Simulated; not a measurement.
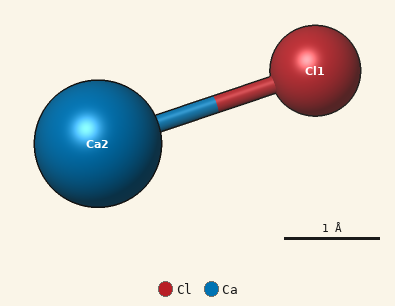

Figure 1. The structure (ball-and-stick view, seen at an oblique angle; atoms are numbered from 1 in the order of the input). Sticks mark near contacts.

**CaCl: frequency calculation**

The run: frequency calculation of CaCl (calcium monochloride), multiplicity 2. Method and program: wB97M-V/def2-TZVPD, UKS.

The geometry was optimised with wB97M-V/def2-TZVPD. Figures and captions count atoms from 1; the log counts them from 0 in places.

The input:
```yaml
crystal:
  periodic: [false, false, false]
  atoms:
    - {symbol: Cl, position_ang: [-0.000000, -0.000000, -0.043612]}
    - {symbol: Ca, position_ang: [0.000000, 0.000000, 2.407992]}
basis:
  gaussian:
    orbitals: def2-TZVPD
hamiltonian:
  xc: {name: wB97M-V}
magnetization:
  spin_polarized: true
  initial_magnetization: 1
phonons:
  temperatures: {t_min: 298.15, t_max: 298.15, t_step: 1}
```

Hardware: 1 thread of Intel Xeon (Granite Rapids), 12 GiB of memory available, shared host.

Launch command:
```bash
dft run run.yaml --threads 1 --pin off --max-ram 3480MiB --events-out events.jsonl --progress --plain --runs-dir runs
```

Output:
```
Functional definition: wB97M-V
  name "wB97M-V"
  parameter omega = 0.3/bohr
  parameter cx = 0.15
  parameter cx01 = 1.007
  parameter cx10 = 0.259
  parameter css00 = 0.443
  parameter css04 = -1.437
  parameter css10 = -4.535
  parameter css20 = -3.390
  parameter css43 = 4.278
  parameter cos00 = 1.000
  parameter cos10 = 1.358
  parameter cos20 = 2.924
  parameter cos21 = -8.812
  parameter cos60 = -1.390
  parameter cos61 = 9.142
  parameter b = 6.0
  parameter c = 0.01
  gx(w, u) = 1 - cx + cx01*u + cx10*w
  gss(w, u) = css00 + css04*u^4 + css10*w + css20*w^2 + css43*w^4*u^3
  gos(w, u) = cos00 + cos10*w + (cos20 + cos21*u)*w^2 + (cos60 + cos61*u)*w^6
  exchange = spin_sum(e_x_unif_sr(omega)*gx(b97_w, b97_u_x)) + cx*exact_x_sr(omega) + exact_x_lr(omega)
  correlation = spin_sum(e_c_pw_mod_same_spin*gss(b97_w, b97_u_same))
      + integral(e_c_pw_mod_opposite_spin*gos(b97_w_opposite, b97_u_opposite)) + vv10(b, c)
647 factors; their error is unknown
204 factors; integrals over basis functions are off by at most 2.8e-5 eV
mean field evaluation 1: about -30959.8483 eV, gradient 1.4e1 eV
mean field evaluation 2: about -30960.7014 eV, gradient 1.2e1 eV
mean field evaluation 4: about -30961.2862 eV, gradient 4.4e-1 eV
mean field evaluation 8: about -30961.3209 eV, gradient 9.2e-2 eV
mean field evaluation 16: about -30961.3211 eV, gradient 4.7e-4 eV
mean field -30961.32108024 eV, -1137.8075633616 hartree, gradient 3.1e-5 eV, S^2 0.750301; 0 other end points of the search recorded, 0 dependent functions left out
the calculation of the forces begins
reference -30961.32112348 eV, -1137.8075649506 hartree; 19, 18 occupied and 63, 64 virtual orbitals, 647 factors
these checks for a lower state are left out or cut short: stability, starts, cluster_reference, orbital_swaps, neighbouring_geometries, increment
647 factors; their error is unknown
204 factors; integrals over basis functions are off by at most 2.8e-5 eV
mean field -30961.32108024 eV, -1137.8075633616 hartree, gradient 1.4e-6 eV, S^2 0.750301; 0 other end points of the search recorded, 0 dependent functions left out
the calculation of the forces begins
reference -30961.32112348 eV, -1137.8075649506 hartree; 19, 18 occupied and 63, 64 virtual orbitals, 647 factors
these checks for a lower state are left out or cut short: stability, starts, cluster_reference, orbital_swaps, neighbouring_geometries, increment
647 factors; their error is unknown
204 factors; integrals over basis functions are off by at most 2.8e-5 eV
mean field evaluation 32: about -30961.3211 eV, gradient 1.6e-6 eV
mean field -30961.32108024 eV, -1137.8075633616 hartree, gradient 1.4e-6 eV, S^2 0.750301; 0 other end points of the search recorded, 0 dependent functions left out
the calculation of the forces begins
reference -30961.32112348 eV, -1137.8075649506 hartree; 19, 18 occupied and 63, 64 virtual orbitals, 647 factors
these checks for a lower state are left out or cut short: stability, starts, cluster_reference, orbital_swaps, neighbouring_geometries, increment
647 factors; their error is unknown
204 factors; integrals over basis functions are off by at most 2.8e-5 eV
mean field -30961.32108024 eV, -1137.8075633616 hartree, gradient 1.4e-6 eV, S^2 0.750301; 0 other end points of the search recorded, 0 dependent functions left out
the calculation of the forces begins
reference -30961.32112348 eV, -1137.8075649506 hartree; 19, 18 occupied and 63, 64 virtual orbitals, 647 factors
these checks for a lower state are left out or cut short: stability, starts, cluster_reference, orbital_swaps, neighbouring_geometries, increment
647 factors; their error is unknown
204 factors; integrals over basis functions are off by at most 2.8e-5 eV
mean field -30961.32108024 eV, -1137.8075633616 hartree, gradient 1.4e-6 eV, S^2 0.750301; 0 other end points of the search recorded, 0 dependent functions left out
the calculation of the forces begins
reference -30961.32112348 eV, -1137.8075649506 hartree; 19, 18 occupied and 63, 64 virtual orbitals, 647 factors
these checks for a lower state are left out or cut short: stability, starts, cluster_reference, orbital_swaps, neighbouring_geometries, increment
647 factors; their error is unknown
204 factors; integrals over basis functions are off by at most 2.8e-5 eV
mean field -30961.32105086 eV, -1137.8075622818 hartree, gradient 1.1e-6 eV, S^2 0.750300; 0 other end points of the search recorded, 0 dependent functions left out
the calculation of the forces begins
reference -30961.32109409 eV, -1137.8075638705 hartree; 19, 18 occupied and 63, 64 virtual orbitals, 647 factors
these checks for a lower state are left out or cut short: stability, starts, cluster_reference, orbital_swaps, neighbouring_geometries, increment
647 factors; their error is unknown
204 factors; integrals over basis functions are off by at most 2.8e-5 eV
mean field -30961.32105309 eV, -1137.8075623638 hartree, gradient 1.5e-6 eV, S^2 0.750301; 0 other end points of the search recorded, 0 dependent functions left out
the calculation of the forces begins
reference -30961.32109634 eV, -1137.8075639532 hartree; 19, 18 occupied and 63, 64 virtual orbitals, 647 factors
these checks for a lower state are left out or cut short: stability, starts, cluster_reference, orbital_swaps, neighbouring_geometries, increment
647 factors; their error is unknown
204 factors; integrals over basis functions are off by at most 2.8e-5 eV
mean field evaluation 64: about -30961.3211 eV, gradient 2.0e-2 eV
mean field -30961.32108024 eV, -1137.8075633616 hartree, gradient 1.4e-6 eV, S^2 0.750301; 0 other end points of the search recorded, 0 dependent functions left out
the calculation of the forces begins
reference -30961.32112348 eV, -1137.8075649506 hartree; 19, 18 occupied and 63, 64 virtual orbitals, 647 factors
these checks for a lower state are left out or cut short: stability, starts, cluster_reference, orbital_swaps, neighbouring_geometries, increment
647 factors; their error is unknown
204 factors; integrals over basis functions are off by at most 2.8e-5 eV
mean field -30961.32108024 eV, -1137.8075633616 hartree, gradient 1.4e-6 eV, S^2 0.750301; 0 other end points of the search recorded, 0 dependent functions left out
the calculation of the forces begins
reference -30961.32112348 eV, -1137.8075649506 hartree; 19, 18 occupied and 63, 64 virtual orbitals, 647 factors
these checks for a lower state are left out or cut short: stability, starts, cluster_reference, orbital_swaps, neighbouring_geometries, increment
647 factors; their error is unknown
204 factors; integrals over basis functions are off by at most 2.8e-5 eV
mean field -30961.32108024 eV, -1137.8075633616 hartree, gradient 1.4e-6 eV, S^2 0.750301; 0 other end points of the search recorded, 0 dependent functions left out
the calculation of the forces begins
reference -30961.32112348 eV, -1137.8075649506 hartree; 19, 18 occupied and 63, 64 virtual orbitals, 647 factors
these checks for a lower state are left out or cut short: stability, starts, cluster_reference, orbital_swaps, neighbouring_geometries, increment
647 factors; their error is unknown
204 factors; integrals over basis functions are off by at most 2.8e-5 eV
mean field -30961.32108024 eV, -1137.8075633616 hartree, gradient 1.4e-6 eV, S^2 0.750301; 0 other end points of the search recorded, 0 dependent functions left out
the calculation of the forces begins
reference -30961.32112348 eV, -1137.8075649506 hartree; 19, 18 occupied and 63, 64 virtual orbitals, 647 factors
these checks for a lower state are left out or cut short: stability, starts, cluster_reference, orbital_swaps, neighbouring_geometries, increment
647 factors; their error is unknown
204 factors; integrals over basis functions are off by at most 2.8e-5 eV
mean field evaluation 96: about -30961.3211 eV, gradient 1.5e-6 eV
mean field -30961.32105309 eV, -1137.8075623638 hartree, gradient 1.5e-6 eV, S^2 0.750301; 0 other end points of the search recorded, 0 dependent functions left out
the calculation of the forces begins
reference -30961.32109634 eV, -1137.8075639532 hartree; 19, 18 occupied and 63, 64 virtual orbitals, 647 factors
these checks for a lower state are left out or cut short: stability, starts, cluster_reference, orbital_swaps, neighbouring_geometries, increment
647 factors; their error is unknown
204 factors; integrals over basis functions are off by at most 2.8e-5 eV
mean field -30961.32105086 eV, -1137.8075622818 hartree, gradient 1.1e-6 eV, S^2 0.750300; 0 other end points of the search recorded, 0 dependent functions left out
the calculation of the forces begins
reference -30961.32109409 eV, -1137.8075638705 hartree; 19, 18 occupied and 63, 64 virtual orbitals, 647 factors
Total energy: -30961.32112348 eV, -1137.8075649506 hartree
Atom 0 at    -0.000000    -0.000000    -0.043612 Å, force     0.000000     0.000000    -0.000410 eV/Å
Atom 1 at     0.000000     0.000000     2.407992 Å, force     0.000000     0.000000     0.000410 eV/Å
Dipole moment:    -0.000000     0.000000     0.904233 e Å
Vibrations: 361.64 cm⁻¹, zero-point energy 0.022419 eV
```

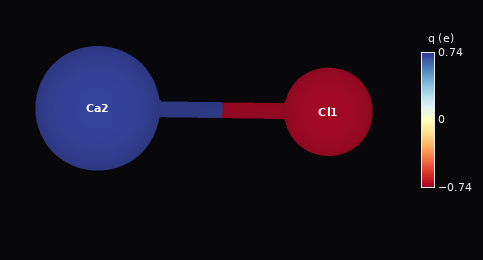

Figure 2. Mulliken charges, as the colour of each atom (ball-and-stick view, seen at an oblique angle; atoms are numbered from 1 in the order of the input). By element: Cl −0.71 and Ca +0.71 e.

Summary:

| quantity | value |
| --- | --- |
| outcome | converged |
| total energy | −1137.807565 hartree |
| basis functions | 82 |
| largest force | 0.000 eV/Å |
| ⟨S²⟩ | 0.750 |
| zero-point energy | 0.000824 hartree |
| dipole moment | 4.34 D |
| wavenumbers, lowest and highest | 362 cm⁻¹ |
| wall time | 54 s |
| peak memory | 0.34 GiB |
